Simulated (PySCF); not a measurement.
**C$_{5}$H$_{11}$O$_{2}$PSi$_{2}$ (SMILES COC(=O)C#C[SiH2]P[SiH2]C): density, localisation and related maps**

Input

```
{"job": {"kind": "nmr", "xc": "PBE0", "basis": "pcSseg-1"}, "charge": 0, "multiplicity": 1}
C     -5.351239    -0.622295    -1.079225
O     -4.173957    -0.000246    -0.590355
C     -3.363515    -0.779634     0.138023
O     -3.579581    -1.935077     0.400799
C     -2.189792    -0.053972     0.555970
C     -1.183798     0.501538     0.928949
Si     0.432474     1.295880     1.365179
P      1.780515     0.794020    -0.346369
Si     3.758686     0.504344     0.667318
C      4.911193    -0.342800    -0.579483
H     -5.971478    -0.970087    -0.250295
H     -5.875954     0.133632    -1.657605
H     -5.095497    -1.477650    -1.708569
H      0.830530     0.767709     2.675107
H      0.266731     2.749598     1.399381
H      1.450470    -0.547169    -0.378862
H      4.238278     1.844686     1.020240
H      3.664226    -0.297470     1.896073
H      4.555336    -1.337688    -0.834080
H      4.971268     0.230004    -1.500974
H      5.916185    -0.440380    -0.180651
```

Launched as:

```sh
OMP_NUM_THREADS=1 python probes_run.py task.json out
```

Geometry: GFN2-xTB.

All numbers below come from PBE0/pcSseg-1, SCF density, gas phase, non-relativistic in PySCF 2.14.0.

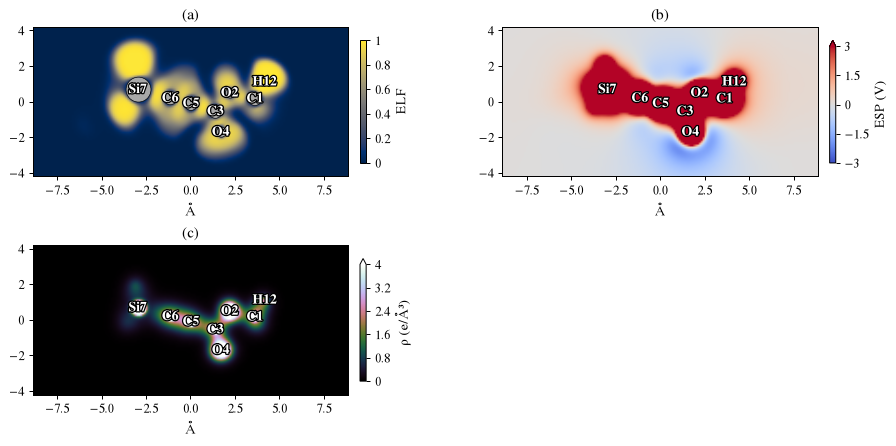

Figure 1. (a) electron localisation function; (b) molecular electrostatic potential; (c) electron density on the plane of atoms O2, C3 and C5. Grey discs cover the atomic cores in the ELF map.

Interpret the plot.

Answer. The section cuts through C, O, Si and H sites.
C–O (1.20 Å): the density is about 3.3 e/Å³ at the midpoint; the ELF peaks at about 0.85 between the atoms: a multiple bond.
C–C (1.21 Å): ρ at the midpoint is about 2.7 e/Å³; the ELF peaks at about 0.85 between the atoms; a multiple bond.
C–Si (1.85 Å): ρ at the midpoint is about 0.91 e/Å³; the ELF peaks at about 0.95 between the atoms, as expected for a covalent bond.
C–H (1.09 Å): the density is about 2.1 e/Å³ at the midpoint; the ELF climbs to about 1 towards the hydrogen, as it does in any bond to H; a covalent bond by its length.
C–O (1.34 Å): the density is about 2.5 e/Å³ at the midpoint; the ELF peaks at about 0.90 between the atoms: a polar covalent bond.
The ELF also peaks beside O4 and O2, away from the bonds: lone-pair regions.
In this plane, outside the dense part of the molecule, the potential is most negative (−2.0 V) near O4.

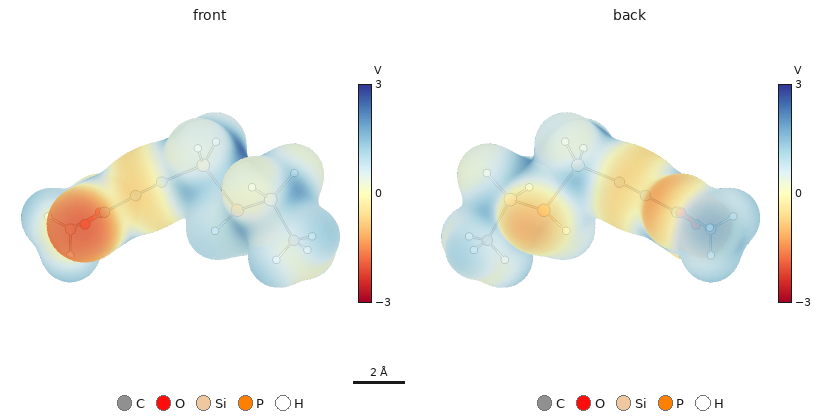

Figure 2. The electrostatic potential painted on the density surface at 0.004 e/bohr³, seen from the front and from behind; the colour scale runs from red (negative) to blue (positive).

Which sites attract a positive test charge, and which a negative one?

Answer. A positive charge is drawn to the negative regions and a negative charge to the positive ones. The most negative region (about −1.8 V, or −42 kcal/mol for a unit charge) lies over O4, the most positive (about +2.3 V, or +53 kcal/mol for a unit charge) over Si7. O4 is a likely acceptor of a hydrogen bond.

How polar is the molecule by this calculation?

Answer. Its dipole moment is 1.18 D.

The PBE0/pcSseg-1 NMR shielding run behind this (21 atoms in its input) took 2.3 min of wall time on one thread of Arm Neoverse N1, with a peak memory of 1.2 GiB. The host was shared, so the time is rough.
